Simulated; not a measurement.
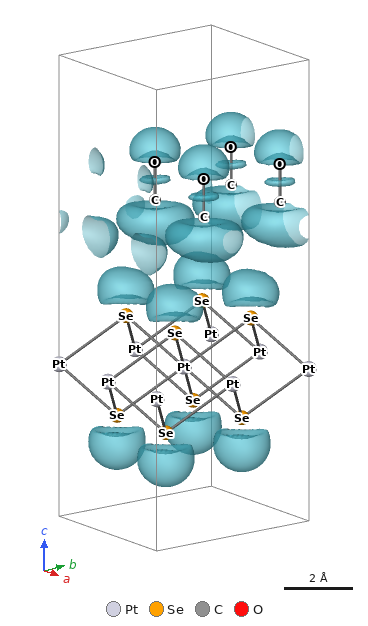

Figure 1: PtCSe₂O (slab). Isosurface of the electron localisation function at 0.8 (cyan), seen slightly off an axis. Core shells and regions of very low density are left out. Sticks mark near contacts.

A point of a scan over the structure, not its minimum; PAW files of the earlier set (soft_1).

Method: DFT PBE+D3(BJ), scalar-relativistic, plane waves, PAW.

Describe the localisation domains.

The surface consists of one region between bonded C–O atoms (shared pairs), one lobe on C, pointing away from the bonds (lone pairs), one lobe on O, pointing away from the bonds (lone pairs, which may merge into one lobe) and two lobes on Se, pointing away from the bonds (lone pairs), counted in one cell of 5 atoms. Counts are for one cell; the picture repeats the cell along the surface. Along the contacts the grid gives the following. C–O (1.14 Å): the ELF peaks at about 0.85 between the atoms (inside overlapping PAW spheres, so only a guide) (a multiple bond). Pt–Se (2.52 Å): the ELF is about 0.50 at the midpoint.

Metal or insulator at this level of theory?

It is gapped, with a Kohn–Sham gap of 1.4 eV on the k-point mesh (the band edges may lie off the mesh, which would make the gap smaller).

The PBE+D3(BJ) relaxation behind this (5 atoms in its input) needed 64 s (wall time) on one thread of AMD EPYC 9R45 (Zen 5), with a peak memory of 0.59 GiB. Launch command: `dft run input.yaml --threads 1 --pin off --max-ram 3072MiB --backend cpu --events-out ev --progress --plain --runs-dir out`. The host was shared, so the time is rough. The program was a development build.
